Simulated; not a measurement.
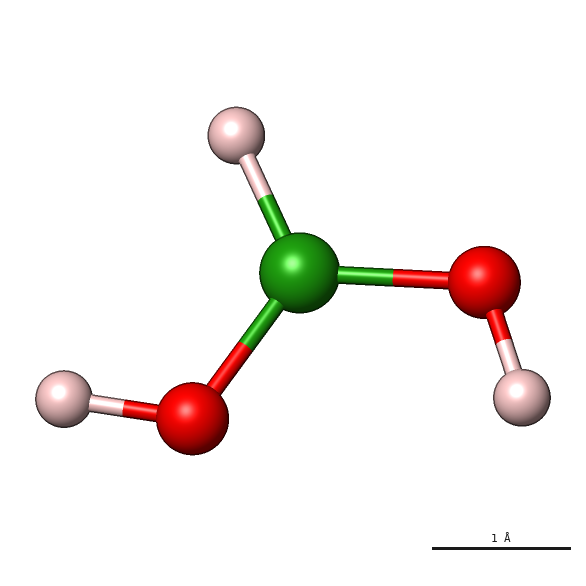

Every bond is drawn as one stick, whatever its order. Colours: boron green, hydrogen pink, oxygen red.

Describe the molecule.

It has 6 atoms: 1 boron, 3 hydrogen and 2 oxygen (BH3O2). The point group is Cs. All atoms lie on one plane. Coordination: 1 B trigonal planar; 2 O bent.

More results for the same structure follow; atom numbers are the same in all pictures, views and colours differ. The geometry was computed by an optimisation with PBE0-D4/def2-TZVP.

### Vibrations

Harmonic vibrations computed with RKS PBE0-D4/def2-TZVP at a stationary point of the same level.

How many vibrational modes are there, and where do they lie?

Answer. 12 modes: 476, 531, 636, 927, 965, 1008, 1113, 1248, 1467, 2623, 3854, 3916 cm⁻¹.

### Dipole moment

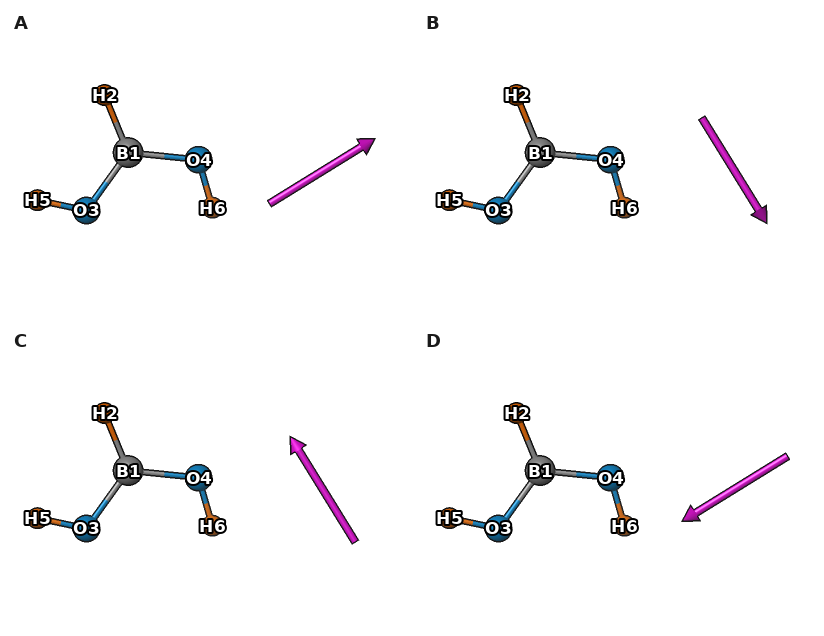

The same molecule four times, each with an arrow. Properties computed with RKS PBE0-D4/def2-TZVP.

Which arrow points along the dipole moment, from the negative to the positive end?

Answer. D. The dipole moment is 1.57 D; it points from the side of O4 to the side of H5 (the outermost atoms at the two ends).

### Charges

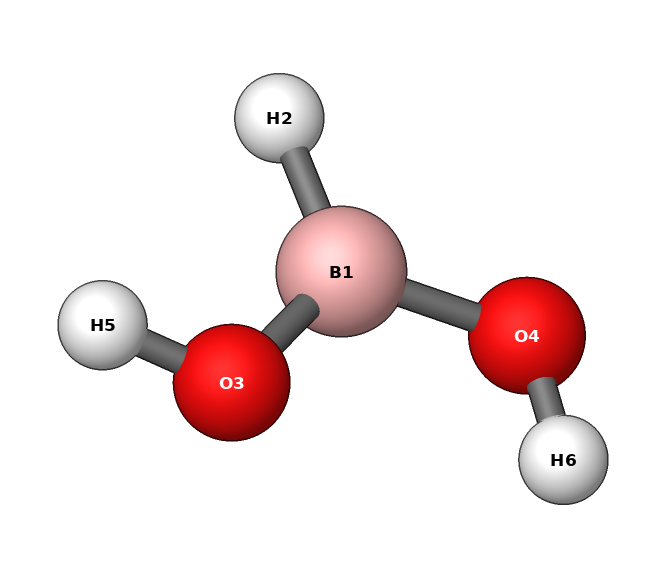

The questions are on Mulliken charges. Level of theory: RKS PBE0-D4/def2-TZVP.

Which atom carries the highest charge (most positive or least negative)?

Answer. H5 (0.34 e).

And the lowest?

Answer. O3, O4 (−0.42 e).

List the Mulliken charges.

```csv
atom,value (e)
B1,0.20
H2,−0.02
O3,−0.42
O4,−0.42
H5,0.34
H6,0.33
```

Mulliken values depend strongly on the basis set and can even reverse the polarity of a bond.

Wall time of the runs with 6 atoms in the input: PBE0-D4/def2-TZVP relaxation, 4.1 s; PBE0-D4/def2-TZVP vibrational analysis, 13 s. They ran on 4 threads (processor not recorded). Each time covers all that its run computed. The program was a development build.
